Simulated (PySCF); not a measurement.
Core-level calculation, with input and output: C2H8Si2

- system: C2H8Si2, SMILES C1[SiH2]C[SiH2]1
- method: delta-SCF UKS B3LYP, pcX-2 on the ionised atom, pcseg-1 elsewhere, spin-free X2C (PySCF 2.14.0)

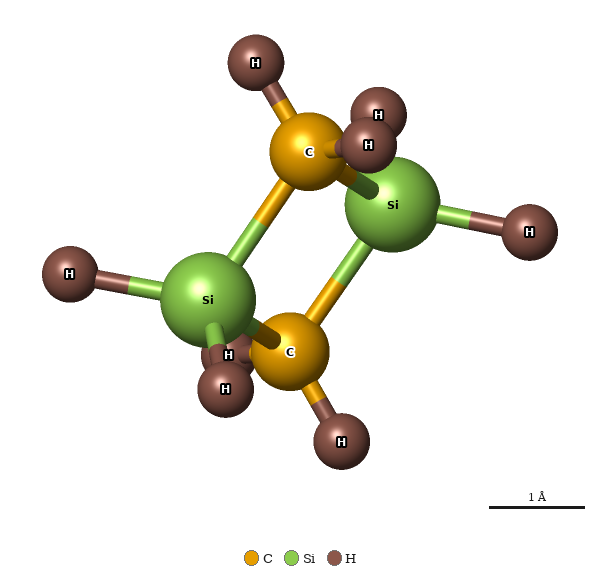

**Figure 1.** The input geometry (ball-and-stick view, seen at a tilt).

Results in brief

| quantity | value |
| --- | --- |
| outcome | converged |
| hardware | 1 CPU thread, shared host |
| wall time | 16 s |
| peak memory | 0.57 GiB |

The input
```
{"job": {"kind": "xps", "xc": "B3LYP"}, "charge": 0, "multiplicity": 1}
C      0.112772     0.420348     1.229093
Si     1.267571    -0.165387    -0.169827
C     -0.194232    -0.406146    -1.369394
Si    -1.351737     0.155438     0.037562
H      0.263473     1.464714     1.543009
H      0.107343    -0.210012     2.130962
H      2.256118     0.866222    -0.614005
H      2.000563    -1.431162     0.144793
H     -0.184765     0.251531    -2.251880
H     -0.346297    -1.439979    -1.714891
H     -2.117077     1.404270    -0.267742
H     -2.311864    -0.900683     0.486232
```

The first line tells a small driver script what to run in PySCF; the rest is the geometry in Å.

Run as:
```bash
OMP_NUM_THREADS=1 python <driver script> task.json out
```

The program's output
```
ground state, core basis on atom 0 (C), 135 functions
  cycle   1  E = -661.09926236  |g| = 5.11e-01
  cycle   2  E = -661.03619176  |g| = 6.81e-01
  cycle   3  E = -661.16519900  |g| = 4.51e-02
  cycle   4  E = -661.16583065  |g| = 1.52e-02
  cycle   5  E = -661.16590002  |g| = 2.63e-03
  cycle   6  E = -661.16590351  |g| = 1.01e-03
  cycle   7  E = -661.16590270  |g| = 2.18e-04
  E(ground) = -661.16563791 Eh
hole in C 1s of atom 0
  cycle   1  E = -649.94640768  |g| = 1.52e+00
  cycle   2  E = -649.34422566  |g| = 1.79e+00
  cycle   3  E = -650.49482005  |g| = 2.65e-01
  cycle   4  E = -650.52256275  |g| = 7.29e-02
  cycle   5  E = -650.52483534  |g| = 3.10e-02
  cycle   6  E = -650.52535123  |g| = 3.38e-03
  cycle   7  E = -650.52535898  |g| = 1.44e-03
  cycle   8  E = -650.52536098  |g| = 4.97e-04
  E(ion) = -650.52512583 Eh   <S^2> = 0.7603   hole on atom = 1.000   binding energy = 289.543 eV
ground state, core basis on atom 1 (Si), 146 functions
  cycle   1  E = -661.23273244  |g| = 1.65e-01
  cycle   2  E = -661.23281537  |g| = 3.76e-02
  cycle   3  E = -661.23285752  |g| = 2.36e-02
  cycle   4  E = -661.23295287  |g| = 6.57e-03
  cycle   5  E = -661.23296433  |g| = 8.43e-04
  cycle   6  E = -661.23296591  |g| = 5.15e-05
  E(ground) = -661.23265665 Eh
hole in Si 1s of atom 1
  cycle   1  E = -592.34831212  |g| = 4.39e+00
  cycle   2  E = -592.62021220  |g| = 2.05e+00
  cycle   3  E = -593.20907064  |g| = 6.29e-01
  cycle   4  E = -593.40431940  |g| = 2.16e-01
  cycle   5  E = -593.43071922  |g| = 5.64e-02
  cycle   6  E = -593.43238544  |g| = 1.47e-02
  cycle   7  E = -593.43250185  |g| = 1.20e-03
  cycle   8  E = -593.43250226  |g| = 2.48e-04
  E(ion) = -593.43228450 Eh   <S^2> = 0.7519   hole on atom = 1.000   binding energy = 1844.942 eV
hole in Si 2p of atom 1
  cycle   1  E = -656.97806600  |g| = 1.23e+00
  cycle   2  E = -656.93107668  |g| = 1.04e+00
  cycle   3  E = -657.29144683  |g| = 1.83e-01
  cycle   4  E = -657.31063019  |g| = 6.54e-02
  cycle   5  E = -657.31256089  |g| = 3.00e-02
  cycle   6  E = -657.31307351  |g| = 1.45e-03
  cycle   7  E = -657.31307607  |g| = 4.48e-04
  E(ion) = -657.31283845 Eh   <S^2> = 0.7528   hole on atom = 1.002   binding energy = 106.664 eV
  2p3/2 = 106.463 eV   2p1/2 = 107.082 eV
```

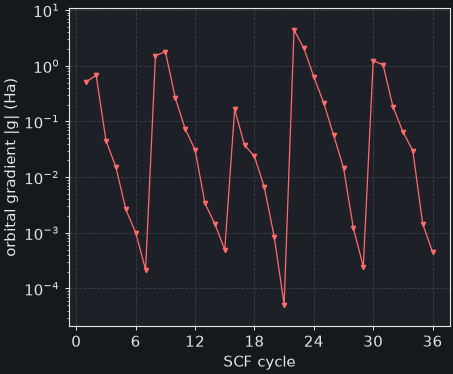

**Figure 2.** Convergence of the self-consistent field: orbital gradient |g| against the SCF cycle. All cycles printed in the log are drawn one after another.

Hardware used: one thread of Arm Neoverse V1. The machine was shared with other jobs.
